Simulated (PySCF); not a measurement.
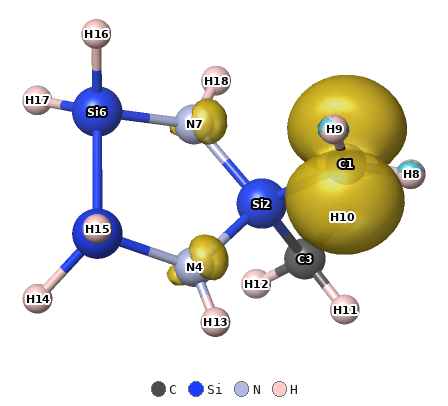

Figure. C$_{2}$H$_{11}$N$_{2}$Si$_{3}$ (SMILES [CH2][Si]1(C)N[SiH2][SiH2]N1) (doublet). Isosurfaces of the spin density (α minus β) at +0.03 (yellow) and −0.03 e/Å³ (cyan), seen at a tilt.

Geometry: GFN2-xTB.

All numbers below come from PySCF, UKS B3LYP, pcH-1 on C H N Si, non-relativistic, mean-field spin-orbit, GIAO.

```yaml
atoms:
  - { symbol: C, position_ang: [-1.5521, 1.0740, 1.4023] }
  - { symbol: Si, position_ang: [-0.7719, 0.0633, 0.0568] }
  - { symbol: C, position_ang: [-2.0876, -0.7223, -1.0589] }
  - { symbol: N, position_ang: [0.3665, 1.0072, -0.8686] }
  - { symbol: Si, position_ang: [2.0848, 0.8788, -0.6649] }
  - { symbol: Si, position_ang: [2.0350, -0.9747, 0.6847] }
  - { symbol: N, position_ang: [0.3083, -1.1375, 0.7144] }
  - { symbol: H, position_ang: [-2.6151, 1.2121, 1.4939] }
  - { symbol: H, position_ang: [-0.9664, 1.5721, 2.1551] }
  - { symbol: H, position_ang: [-2.7234, -1.3926, -0.4905] }
  - { symbol: H, position_ang: [-2.7245, 0.0396, -1.4955] }
  - { symbol: H, position_ang: [-1.6444, -1.2912, -1.8691] }
  - { symbol: H, position_ang: [-0.0074, 1.7354, -1.4532] }
  - { symbol: H, position_ang: [2.6726, 0.7717, -2.0107] }
  - { symbol: H, position_ang: [2.6026, 2.1329, -0.0850] }
  - { symbol: H, position_ang: [2.5312, -0.8270, 2.0663] }
  - { symbol: H, position_ang: [2.5901, -2.2420, 0.1794] }
  - { symbol: H, position_ang: [-0.1074, -1.8935, 1.2318] }
```

> Describe the spin distribution.

The unpaired spin (1 electron) lies mostly on C1 (about 0.7), in electrons by Hirshfeld's partition.

Timing: the PySCF run behind this (18 atoms in its input) took 2.4 min (wall time) on one thread of Arm Neoverse V2, with a peak memory of 1.1 GiB. The host was shared, so the time is rough.
